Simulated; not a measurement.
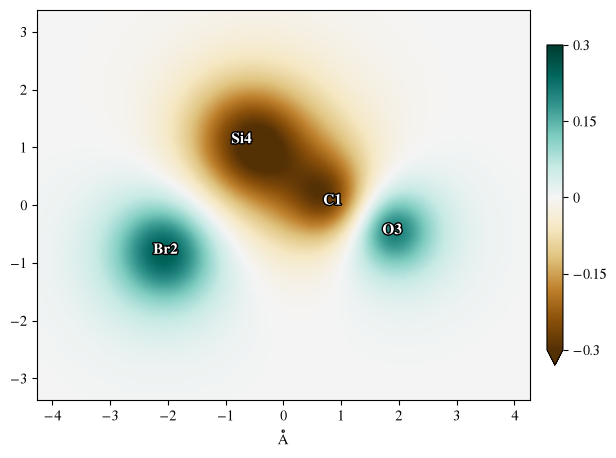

*CBrOSi (SMILES O=C=[Si]Br) (doublet). One frontier orbital on a plane 0.8 Å above the molecular plane (values in Å⁻³ᐟ²; the overall sign is arbitrary).*

Geometry: B3LYP/6-31G*.

All numbers below come from isolated molecule in a Gaussian basis; Kohn-Sham density functional theory, functional PBE0.

Input

```
crystal:
  periodic: [false, false, false]
  atoms:
    - {symbol: C, position_ang: [-1.044700, -0.360245, -0.154677]}
    - {symbol: Br, position_ang: [0.607913, 0.793118, 2.074711]}
    - {symbol: O, position_ang: [-2.039286, -0.113822, -0.686796]}
    - {symbol: Si, position_ang: [0.605486, -0.965397, 0.559928]}
basis:
  gaussian:
    orbitals: def2-TZVPD
magnetization:
  spin_polarized: true
  initial_magnetization: 1
hamiltonian:
  xc: pbe0
output: {forces: true, orbitals: {seedname: orbitals}}
```

Command:

```sh
dft run input.yaml --threads 1 --pin off --max-ram 2610MiB --events-out events.jsonl --progress --plain --runs-dir runs
```

Q: Which orbital is it: HOMO (α) or LUMO (α)?

A: The HOMO (α), at −6.30 eV. It lies mainly on Si4 (about 45 %), C1 (about 25 %), Br2 (about 15 %) and O3 (about 15 %); it changes sign across the molecular plane (π type); π-bonding across C1–Si4; π-antibonding (a node) across C1–O3 and Br2–Si4.

The run behind this (4 atoms in its input) needed 9 s of wall time on one thread of Intel Xeon 6975P-C (Granite Rapids). The host was shared, and the program was a development build.
